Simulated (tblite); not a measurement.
## Run report: C6H9B2N, geometry relaxation

The run: geometry relaxation of C6H9B2N. Method and program: GFN2-xTB geometry optimisation, gas phase (tblite 0.8.0).

It belongs to a series of runs on one base structure; here: H on N replaced by Ph.

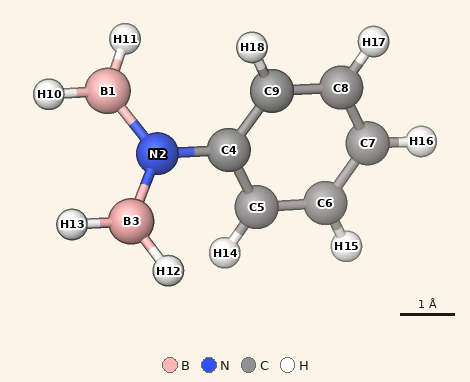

*The structure as given in the input (ball-and-stick view, seen at a tilt; atoms are numbered from 1 in the order of the input).*

Input:
```
{"job": {"kind": "relax", "xc": "GFN2-xTB", "basis": "xTB"}, "charge": 0, "multiplicity": 1}
B     -2.129600     0.507700    -1.541900
N     -1.531200     0.244800    -0.174200
B     -2.451700     0.210200     1.050600
C     -0.111400     0.024700    -0.022100
C      0.365000    -1.048200     0.783800
C      1.735200    -1.261600     0.918200
C      2.652900    -0.415200     0.277300
C      2.198200     0.645400    -0.500800
C      0.823900     0.856000    -0.652300
H     -3.303900     0.696600    -1.655500
H     -1.463500     0.498600    -2.510800
H     -2.030500     0.045500     2.135700
H     -3.627800     0.394100     0.928600
H     -0.321800    -1.718400     1.266000
H      2.094800    -2.074200     1.529300
H      3.712700    -0.584700     0.406700
H      2.900700     1.298000    -0.994700
H      0.479300     1.687200    -1.255600
```

The first line tells a small driver script what to run in tblite; the rest is the geometry in Å.

Launch command:
```bash
OMP_NUM_THREADS=1 python <driver script> task.json out
```

What the program printed:
```
step      E/eV     max force
  0    -621.85926    2.286
  1    -622.04520    1.105
  2    -622.14714    0.965
  3    -622.19833    0.779
  4    -622.25770    0.426
  5    -622.27154    0.415
  6    -622.30997    0.293
  7    -622.31958    0.273
  8    -622.32789    0.171
  9    -622.33132    0.106
 10    -622.33296    0.091
 11    -622.33383    0.085
 12    -622.33522    0.107
 13    -622.33696    0.113
 14    -622.33848    0.084
 15    -622.33931    0.061
 16    -622.33987    0.073
 17    -622.34052    0.097
 18    -622.34132    0.087
 19    -622.34214    0.087
 20    -622.34284    0.076
 21    -622.34341    0.070
 22    -622.34384    0.057
 23    -622.34410    0.032
 24    -622.34426    0.034
 25    -622.34442    0.038
 26    -622.34466    0.042
 27    -622.34501    0.050
 28    -622.34543    0.045
 29    -622.34593    0.057
 30    -622.34660    0.060
 31    -622.34748    0.074
 32    -622.34840    0.067
 33    -622.34903    0.048
 34    -622.34936    0.045
 35    -622.34962    0.047
 36    -622.34996    0.058
 37    -622.35032    0.045
 38    -622.35057    0.033
 39    -622.35070    0.031
 40    -622.35080    0.031
 41    -622.35098    0.043
 42    -622.35127    0.046
 43    -622.35167    0.052
 44    -622.35211    0.060
 45    -622.35250    0.048
 46    -622.35283    0.039
 47    -622.35308    0.030
 48    -622.35325    0.027
 49    -622.35335    0.016
 50    -622.35339    0.015
 51    -622.35342    0.013
 52    -622.35344    0.012
 53    -622.35346    0.010
 54    -622.35350    0.013
 55    -622.35354    0.017
 56    -622.35358    0.016
 57    -622.35360    0.013
 58    -622.35362    0.007
```

Trajectory as extended XYZ (Å, eV, eV/Å), 12 of the 59 frames kept, from step=0 to step=58:
```
18
Properties=species:S:1:pos:R:3:forces:R:3 step=0 energy=-621.85926
B    -2.1296    0.5077   -1.5419    0.5780  -0.3580   2.0220
N    -1.5312    0.2448   -0.1742   -1.8820   0.2670   0.0090
B    -2.4517    0.2102    1.0506    1.1170   0.1540  -1.9890
C    -0.1114    0.0247   -0.0221   -0.3170  -0.4370   0.3650
C     0.3650   -1.0482    0.7838    0.3800   0.8320  -0.7670
C     1.7352   -1.2616    0.9182   -0.1690   0.7290  -0.4540
C     2.6529   -0.4152    0.2773   -0.5310  -0.0780   0.1480
C     2.1982    0.6454   -0.5008   -0.5840  -0.5020   0.2880
C     0.8239    0.8560   -0.6523    0.0770  -0.2390   0.2240
H    -3.3039    0.6966   -1.6555    0.6490  -0.1090   0.2760
H    -1.4635    0.4986   -2.5108    0.0780  -0.0450   0.2970
H    -2.0305    0.0455    2.1357    0.1890   0.0040  -0.2960
H    -3.6278    0.3941    0.9286    0.7360  -0.1140  -0.1840
H    -0.3218   -1.7184    1.2660   -0.2040   0.0090   0.0390
H     2.0948   -2.0742    1.5293   -0.0120  -0.0320  -0.0100
H     3.7127   -0.5847    0.4067   -0.0530   0.0110  -0.0430
H     2.9007    1.2980   -0.9947   -0.0190   0.0210   0.0050
H     0.4793    1.6872   -1.2556   -0.0310  -0.1140   0.0690
18
Properties=species:S:1:pos:R:3:forces:R:3 step=5 energy=-622.27154
B    -2.0988    0.4887   -1.4605    0.0750  -0.0040   0.0400
N    -1.5561    0.2455   -0.1672    0.0030   0.0020  -0.0050
B    -2.4004    0.2195    0.9788    0.1030  -0.0280  -0.0550
C    -0.1515    0.0241   -0.0182    0.2910  -0.0260   0.0010
C     0.3510   -1.0239    0.7528   -0.0400  -0.0770   0.1020
C     1.7119   -1.2356    0.9052    0.0570   0.0290  -0.0460
C     2.6340   -0.4112    0.2823   -0.1920  -0.0550   0.0310
C     2.1568    0.6286   -0.4935    0.0070   0.0500  -0.0010
C     0.7938    0.8428   -0.6371    0.0230   0.0820  -0.0720
H    -3.2364    0.6832   -1.6052   -0.1860   0.0100   0.2290
H    -1.4535    0.4878   -2.4291    0.3750  -0.0760  -0.0250
H    -1.9967    0.0499    2.0553    0.3830  -0.0440   0.1530
H    -3.5469    0.3845    0.8856   -0.1520   0.0490  -0.2780
H    -0.3252   -1.6948    1.2528   -0.2050  -0.0650   0.0310
H     2.0730   -2.0543    1.5113   -0.1370  -0.0300   0.0210
H     3.6954   -0.5811    0.4007   -0.0890   0.0320  -0.0200
H     2.8684    1.2818   -0.9813   -0.1530   0.0420  -0.0390
H     0.4724    1.6710   -1.2445   -0.1620   0.1090  -0.0650
18
Properties=species:S:1:pos:R:3:forces:R:3 step=11 energy=-622.33383
B    -2.0774    0.4851   -1.4562    0.0330  -0.0140   0.0050
N    -1.5421    0.2429   -0.1659    0.0570  -0.0090  -0.0030
B    -2.3769    0.2153    0.9795    0.0400   0.0030  -0.0080
C    -0.1431    0.0226   -0.0177    0.0390  -0.0050   0.0070
C     0.3340   -1.0306    0.7594    0.0060  -0.0110  -0.0060
C     1.6942   -1.2419    0.9080   -0.0150   0.0190  -0.0180
C     2.6048   -0.4084    0.2801   -0.0150   0.0040  -0.0030
C     2.1409    0.6397   -0.4973   -0.0220  -0.0060   0.0040
C     0.7812    0.8554   -0.6444    0.0080   0.0110   0.0050
H    -3.2260    0.6780   -1.5456    0.0320   0.0120  -0.0730
H    -1.3821    0.4659   -2.3967    0.0130  -0.0250  -0.0250
H    -1.9157    0.0489    2.0411    0.0150   0.0220   0.0400
H    -3.5215    0.3853    0.8253   -0.0040  -0.0170   0.0830
H    -0.3658   -1.6927    1.2474   -0.0340   0.0080  -0.0250
H     2.0436   -2.0650    1.5167   -0.0250   0.0360  -0.0330
H     3.6669   -0.5735    0.3949   -0.0470   0.0030  -0.0020
H     2.8421    1.2976   -0.9930   -0.0390  -0.0250   0.0280
H     0.4342    1.6817   -1.2474   -0.0420  -0.0060   0.0260
18
Properties=species:S:1:pos:R:3:forces:R:3 step=16 energy=-622.33987
B    -2.0599    0.4794   -1.4614   -0.0090  -0.0100  -0.0240
N    -1.5349    0.2415   -0.1660   -0.0720   0.0130   0.0010
B    -2.3604    0.2156    0.9866   -0.0130   0.0150   0.0290
C    -0.1400    0.0221   -0.0169   -0.0300  -0.0060  -0.0010
C     0.3273   -1.0346    0.7571   -0.0170   0.0030  -0.0120
C     1.6857   -1.2426    0.9058   -0.0130  -0.0170   0.0010
C     2.5922   -0.4064    0.2779    0.0150   0.0110  -0.0060
C     2.1338    0.6439   -0.4988   -0.0100   0.0010   0.0180
C     0.7760    0.8607   -0.6421   -0.0160   0.0180  -0.0100
H    -3.2046    0.6816   -1.5682   -0.0050   0.0080  -0.0260
H    -1.3639    0.4500   -2.4036    0.0190  -0.0320   0.0370
H    -1.8974    0.0606    2.0519    0.0410   0.0240  -0.0340
H    -3.5088    0.3761    0.8534   -0.0160  -0.0060   0.0140
H    -0.3855   -1.6899    1.2351    0.0210  -0.0250  -0.0010
H     2.0355   -2.0645    1.5127    0.0160  -0.0100  -0.0020
H     3.6512   -0.5721    0.3939    0.0540  -0.0090   0.0030
H     2.8350    1.3010   -0.9917    0.0070   0.0010   0.0060
H     0.4101    1.6840   -1.2374    0.0280   0.0200   0.0070
18
Properties=species:S:1:pos:R:3:forces:R:3 step=21 energy=-622.34341
B    -2.0567    0.4712   -1.4692   -0.0250  -0.0010   0.0260
N    -1.5470    0.2434   -0.1662    0.0540  -0.0120   0.0010
B    -2.3581    0.2237    0.9963   -0.0140   0.0060  -0.0330
C    -0.1499    0.0230   -0.0183    0.0130   0.0060   0.0040
C     0.3205   -1.0373    0.7502    0.0190  -0.0050  -0.0050
C     1.6801   -1.2446    0.9004    0.0280   0.0080  -0.0080
C     2.5899   -0.4058    0.2778   -0.0230  -0.0120   0.0050
C     2.1262    0.6468   -0.4933    0.0220  -0.0040  -0.0050
C     0.7678    0.8656   -0.6383    0.0150  -0.0170   0.0340
H    -3.1958    0.6882   -1.5976   -0.0300  -0.0020  -0.0030
H    -1.3421    0.4240   -2.3953    0.0080  -0.0290  -0.0040
H    -1.8667    0.0798    2.0495    0.0030   0.0280   0.0040
H    -3.5108    0.3681    0.8810   -0.0090   0.0090   0.0010
H    -0.3889   -1.6988    1.2257    0.0190  -0.0050  -0.0130
H     2.0341   -2.0663    1.5061   -0.0230  -0.0110  -0.0120
H     3.6523   -0.5727    0.3929   -0.0680   0.0160  -0.0090
H     2.8295    1.3025   -0.9853   -0.0090   0.0250   0.0040
H     0.4068    1.6954   -1.2280    0.0190   0.0000   0.0120
18
Properties=species:S:1:pos:R:3:forces:R:3 step=26 energy=-622.34466
B    -2.0588    0.4670   -1.4685    0.0170  -0.0140  -0.0290
N    -1.5456    0.2426   -0.1662   -0.0390   0.0080  -0.0130
B    -2.3580    0.2279    0.9951    0.0210   0.0090   0.0180
C    -0.1493    0.0229   -0.0175    0.0020  -0.0010   0.0060
C     0.3207   -1.0396    0.7477   -0.0030  -0.0040  -0.0080
C     1.6798   -1.2465    0.8979   -0.0210  -0.0160   0.0010
C     2.5870   -0.4063    0.2772    0.0130   0.0190  -0.0120
C     2.1267    0.6486   -0.4916   -0.0190   0.0180   0.0040
C     0.7684    0.8678   -0.6330   -0.0010   0.0150  -0.0130
H    -3.1982    0.6884   -1.6040    0.0250  -0.0140   0.0210
H    -1.3374    0.4080   -2.3910   -0.0340  -0.0130   0.0040
H    -1.8588    0.0946    2.0465   -0.0160   0.0200   0.0130
H    -3.5119    0.3686    0.8866    0.0040   0.0070  -0.0170
H    -0.3863   -1.7052    1.2204   -0.0030   0.0000  -0.0100
H     2.0295   -2.0710    1.5011    0.0100  -0.0160  -0.0050
H     3.6468   -0.5709    0.3915    0.0380  -0.0120   0.0060
H     2.8265    1.3094   -0.9818    0.0080   0.0020   0.0140
H     0.4104    1.7000   -1.2217   -0.0020  -0.0080   0.0200
18
Properties=species:S:1:pos:R:3:forces:R:3 step=32 energy=-622.34840
B    -2.0583    0.4298   -1.4756   -0.0220  -0.0100   0.0520
N    -1.5477    0.2423   -0.1675    0.0510  -0.0080   0.0430
B    -2.3490    0.2624    1.0011   -0.0400   0.0280  -0.0070
C    -0.1509    0.0235   -0.0161   -0.0020  -0.0060  -0.0200
C     0.3185   -1.0536    0.7281    0.0090   0.0060  -0.0070
C     1.6779   -1.2609    0.8762    0.0300   0.0070  -0.0160
C     2.5877   -0.4051    0.2753   -0.0190  -0.0360   0.0300
C     2.1245    0.6659   -0.4709    0.0310  -0.0260   0.0130
C     0.7662    0.8820   -0.6131   -0.0030  -0.0070   0.0280
H    -3.1909    0.6727   -1.6075   -0.0550  -0.0120  -0.0100
H    -1.3472    0.3233   -2.3974    0.0410  -0.0020  -0.0390
H    -1.8471    0.1821    2.0572    0.0140  -0.0100  -0.0240
H    -3.5056    0.3810    0.8906    0.0020   0.0180  -0.0050
H    -0.3871   -1.7321    1.1855   -0.0110   0.0250  -0.0100
H     2.0204   -2.1010    1.4636    0.0430   0.0210  -0.0290
H     3.6497   -0.5730    0.3891   -0.0500   0.0110  -0.0060
H     2.8209    1.3408   -0.9473    0.0160  -0.0140   0.0270
H     0.4093    1.7261   -1.1829   -0.0360   0.0160  -0.0190
18
Properties=species:S:1:pos:R:3:forces:R:3 step=37 energy=-622.35032
B    -2.0630    0.4106   -1.4727    0.0050   0.0010  -0.0340
N    -1.5453    0.2424   -0.1644   -0.0240   0.0090  -0.0350
B    -2.3497    0.2841    1.0010    0.0240  -0.0100  -0.0060
C    -0.1486    0.0231   -0.0168    0.0000   0.0070   0.0230
C     0.3202   -1.0599    0.7188   -0.0020  -0.0070   0.0030
C     1.6793   -1.2703    0.8654   -0.0070  -0.0050   0.0010
C     2.5866   -0.4070    0.2763    0.0040   0.0230  -0.0220
C     2.1257    0.6714   -0.4596   -0.0190   0.0220   0.0000
C     0.7673    0.8903   -0.6026   -0.0030  -0.0040  -0.0180
H    -3.1980    0.6570   -1.6041    0.0230  -0.0330  -0.0040
H    -1.3530    0.2889   -2.3990   -0.0210   0.0100   0.0380
H    -1.8436    0.2168    2.0549    0.0020  -0.0080   0.0140
H    -3.5056    0.3963    0.8842   -0.0060   0.0300   0.0100
H    -0.3894   -1.7380    1.1691   -0.0100  -0.0030   0.0040
H     2.0311   -2.1134    1.4412   -0.0020  -0.0130  -0.0010
H     3.6471   -0.5731    0.3882    0.0130  -0.0050   0.0050
H     2.8260    1.3507   -0.9232    0.0100   0.0010   0.0080
H     0.4041    1.7366   -1.1683    0.0120  -0.0150   0.0120
18
Properties=species:S:1:pos:R:3:forces:R:3 step=42 energy=-622.35127
B    -2.0644    0.3951   -1.4761    0.0050  -0.0110   0.0280
N    -1.5465    0.2436   -0.1667    0.0090  -0.0120   0.0370
B    -2.3453    0.2983    1.0016   -0.0150   0.0180   0.0190
C    -0.1494    0.0239   -0.0141    0.0000  -0.0080  -0.0380
C     0.3187   -1.0660    0.7123   -0.0080   0.0130  -0.0050
C     1.6786   -1.2764    0.8550   -0.0120  -0.0030   0.0000
C     2.5850   -0.4056    0.2740   -0.0040  -0.0200   0.0260
C     2.1242    0.6806   -0.4499    0.0170  -0.0220  -0.0050
C     0.7656    0.8942   -0.5964    0.0090   0.0190   0.0230
H    -3.1985    0.6341   -1.6096   -0.0230  -0.0170  -0.0100
H    -1.3541    0.2620   -2.3961    0.0280   0.0090  -0.0360
H    -1.8361    0.2427    2.0562   -0.0030  -0.0170  -0.0200
H    -3.5022    0.4181    0.8899    0.0180   0.0180   0.0070
H    -0.3942   -1.7456    1.1567    0.0200   0.0000   0.0030
H     2.0332   -2.1257    1.4208   -0.0130  -0.0010  -0.0060
H     3.6456   -0.5732    0.3877   -0.0010   0.0050  -0.0050
H     2.8291    1.3620   -0.9031   -0.0200   0.0190  -0.0060
H     0.4019    1.7444   -1.1539   -0.0060   0.0090  -0.0140
18
Properties=species:S:1:pos:R:3:forces:R:3 step=47 energy=-622.35308
B    -2.0661    0.3677   -1.4776   -0.0050  -0.0160  -0.0150
N    -1.5483    0.2435   -0.1653    0.0030   0.0070  -0.0230
B    -2.3403    0.3244    1.0057    0.0130   0.0180  -0.0150
C    -0.1506    0.0238   -0.0168    0.0030   0.0110   0.0250
C     0.3154   -1.0712    0.7018    0.0190  -0.0120  -0.0140
C     1.6749   -1.2857    0.8388    0.0210  -0.0050   0.0060
C     2.5832   -0.4059    0.2754    0.0040   0.0050  -0.0160
C     2.1243    0.6901   -0.4350   -0.0180   0.0090   0.0060
C     0.7656    0.9027   -0.5842   -0.0130   0.0030  -0.0080
H    -3.2074    0.5740   -1.6185    0.0180  -0.0050  -0.0010
H    -1.3484    0.2379   -2.3962   -0.0180   0.0120   0.0200
H    -1.8253    0.2617    2.0555    0.0050  -0.0100   0.0160
H    -3.4923    0.4776    0.8991   -0.0140   0.0020   0.0010
H    -0.3951   -1.7549    1.1433    0.0020   0.0010  -0.0120
H     2.0292   -2.1463    1.3862   -0.0070  -0.0130   0.0260
H     3.6441   -0.5727    0.3866   -0.0020  -0.0110   0.0090
H     2.8272    1.3848   -0.8717   -0.0150  -0.0090  -0.0060
H     0.4012    1.7549   -1.1386    0.0010   0.0130   0.0000
18
Properties=species:S:1:pos:R:3:forces:R:3 step=53 energy=-622.35346
B    -2.0667    0.3597   -1.4781    0.0020   0.0030  -0.0040
N    -1.5481    0.2441   -0.1656   -0.0060  -0.0020  -0.0050
B    -2.3384    0.3326    1.0058    0.0020  -0.0030   0.0020
C    -0.1503    0.0248   -0.0153    0.0000   0.0000  -0.0070
C     0.3170   -1.0735    0.6977   -0.0050   0.0010  -0.0030
C     1.6763   -1.2888    0.8359   -0.0070   0.0020   0.0040
C     2.5832   -0.4062    0.2744    0.0000   0.0010   0.0040
C     2.1225    0.6925   -0.4311    0.0030  -0.0060  -0.0080
C     0.7641    0.9055   -0.5818    0.0060   0.0050   0.0070
H    -3.2082    0.5610   -1.6205    0.0050  -0.0040   0.0030
H    -1.3484    0.2336   -2.3957   -0.0050   0.0000   0.0060
H    -1.8229    0.2651    2.0557    0.0010   0.0000   0.0040
H    -3.4904    0.4902    0.9009   -0.0040   0.0040  -0.0010
H    -0.3944   -1.7577    1.1366    0.0000  -0.0070  -0.0070
H     2.0272   -2.1512    1.3837    0.0040   0.0060   0.0040
H     3.6438   -0.5737    0.3872    0.0030   0.0030  -0.0020
H     2.8241    1.3884   -0.8674    0.0020  -0.0030  -0.0050
H     0.4009    1.7600   -1.1343    0.0000  -0.0020   0.0100
18
Properties=species:S:1:pos:R:3:forces:R:3 step=58 energy=-622.35362
B    -2.0671    0.3562   -1.4784   -0.0010  -0.0030   0.0020
N    -1.5484    0.2442   -0.1657    0.0020  -0.0010   0.0020
B    -2.3377    0.3362    1.0062   -0.0010   0.0040   0.0000
C    -0.1505    0.0249   -0.0157    0.0000  -0.0030   0.0010
C     0.3166   -1.0755    0.6941    0.0000  -0.0060  -0.0040
C     1.6759   -1.2894    0.8353    0.0020   0.0060   0.0040
C     2.5832   -0.4064    0.2747   -0.0010   0.0020  -0.0010
C     2.1226    0.6924   -0.4306    0.0000   0.0030  -0.0010
C     0.7643    0.9078   -0.5779   -0.0020  -0.0010   0.0000
H    -3.2091    0.5526   -1.6208   -0.0040   0.0020   0.0010
H    -1.3490    0.2291   -2.3953    0.0030   0.0010  -0.0030
H    -1.8215    0.2694    2.0561   -0.0010  -0.0010  -0.0020
H    -3.4893    0.4987    0.9014    0.0030  -0.0010   0.0010
H    -0.3950   -1.7634    1.1266   -0.0010  -0.0020   0.0030
H     2.0277   -2.1499    1.3855   -0.0020   0.0010  -0.0030
H     3.6441   -0.5733    0.3867   -0.0020  -0.0020   0.0010
H     2.8237    1.3880   -0.8680    0.0050  -0.0020  -0.0010
H     0.4007    1.7647   -1.1259    0.0010   0.0030   0.0000
```

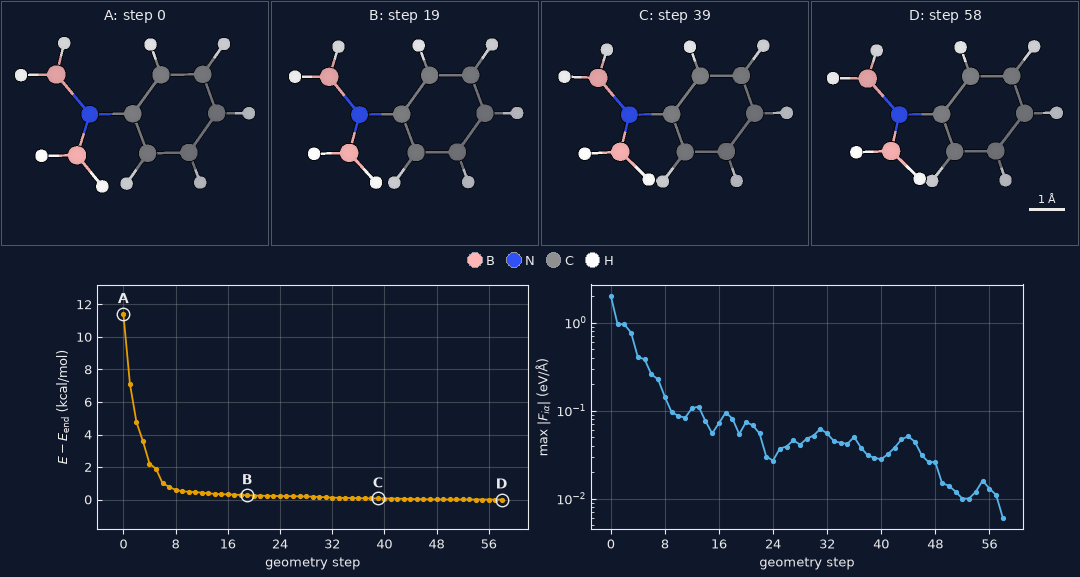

*Frames of the relaxation (ball-and-stick view, seen at a tilt) above the curves, on which the letters mark them (steps are counted from 0).*

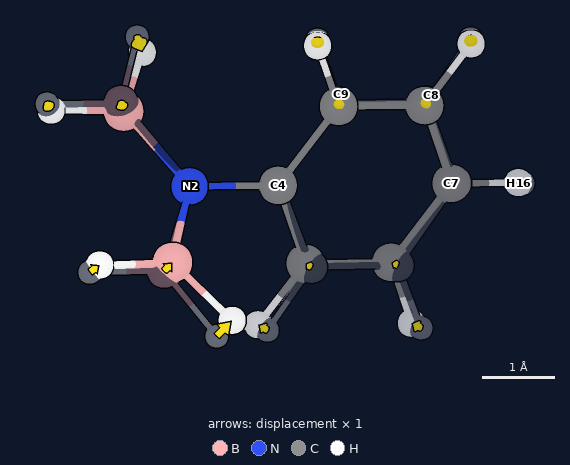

*Start (faint) and end (solid) with the displacements as yellow arrows, at true length (ball-and-stick view, seen at a tilt). The two geometries are laid on each other by the best rigid fit.*

The largest moves after the best rigid fit, 0.31 Å, are those of H11 and H12. Largest moves by element: H 0.31 Å, B 0.17 Å, C 0.11 Å, N 0.02 Å. Distances before and after: N2–B3 1.533 → 1.416 Å, B1–N2 1.516 → 1.416 Å, C4–C5 1.424 → 1.390 Å, B3–H13 1.197 → 1.168 Å. Among the angles that change: B1–N2–B3 119.2° → 123.9°, H12–B3–H13 117.9° → 121.5°, H10–B1–H11 118.7° → 121.5°. The energy falls by 11.4 kcal/mol in 58 geometry steps. The largest force component goes from 2 to 0.006 eV/Å. (Atoms are counted from 1 in the order of the input.)

Summary:

```tsv
quantity	value
outcome	converged
total energy	−622.3536 eV
hardware	1 CPU thread, shared host
peak memory	0.18 GiB
```

Run time: the GFN2-xTB geometry optimisation behind this (18 atoms in its input) took 0.37 s of wall time on one thread of Arm Neoverse V1. The machine was shared with other jobs, which can slow a run.
